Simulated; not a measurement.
## Correcting a cheap level on molecular compounds of Si

The atomisation energy (no zero-point term) in kJ/mol of 7 molecular compounds of Si: x at r2SCAN-D4/def2-TZVPP, y at CCSD(T)/CBS estimate. Shapes, held fixed at every level: PBE0-D4/def2-TZVP. Flexible molecules stand in one conformer, not always the lowest. Programs: an electronic-structure code.

```
                               molecule  x (kJ/mol)  y (kJ/mol)
                                Si(SH)2        1463        1454
                            Si(NH2)(SH)        1928        1937
          Si2H3OF (SMILES F[Si]O[SiH3])        2551        2578
          Si2H4O2 (SMILES O[Si]O[SiH3])        2895           ?
               CH4O2Si (SMILES CO[Si]O)        3104        3119
Si3NH6Cl (SMILES [SiH3]N([SiH3])[Si]Cl)        3492        3516
        CH6OSSi2 (SMILES CS[Si]O[SiH3])        3881        3886
```

Task: Fit y = c + s·x to the known rows and predict y for Si2H4O2.

Result: 
1. Means of the 6 rows: x = 2736.50, y = 2748.3.
2. Σ(Δx)² = 4325602, Σ(Δx·Δy) = 4354145, so the slope is 4354145/4325602 = 1.0066.
3. Intercept: 2748.3 − (1.0066) × 2736.50 = -6.3. The largest residual of the fit is 16.
4. Si2H4O2: -6.3 + 1.0066 × 2895 = 2908 kJ/mol.

CCSD(T)/CBS estimate gives 2923 kJ/mol, so the prediction is off by -15 kJ/mol, within the largest residual. Uncorrected, r2SCAN-D4/def2-TZVPP misses Si2H4O2 by -28 kJ/mol, and the other rows by 15 on average. The line removes about 45 % of this miss. Left out in turn, the other rows are missed by 15 kJ/mol on average, no better than no correction. The CBS estimate extrapolates MP2 from def2-TZVPP and def2-QZVPP and adds CCSD(T) − MP2 in the triple-zeta set, cores frozen.

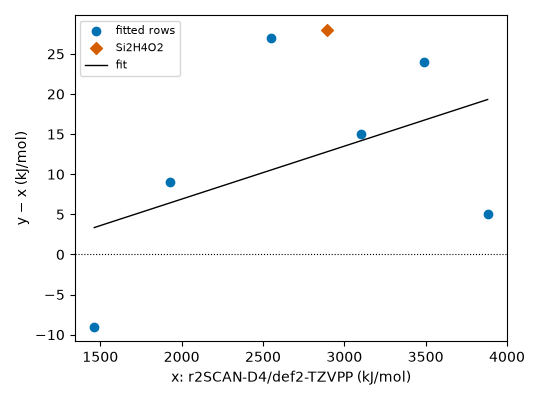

The correction y − x against x, with the fitted line and the withheld molecule.

Run times: 21 timed runs behind this (inputs of 5 to 11 atoms) took 1.8 s to 11 min of wall time each (median 14 s), on 2 to 4 threads of various AMD EPYC, Arm Neoverse and Intel Xeon processors (where recorded), plus one NVIDIA H100 GPU for 2 of the runs. Some hosts and some GPUs were shared, and the program was a development build.
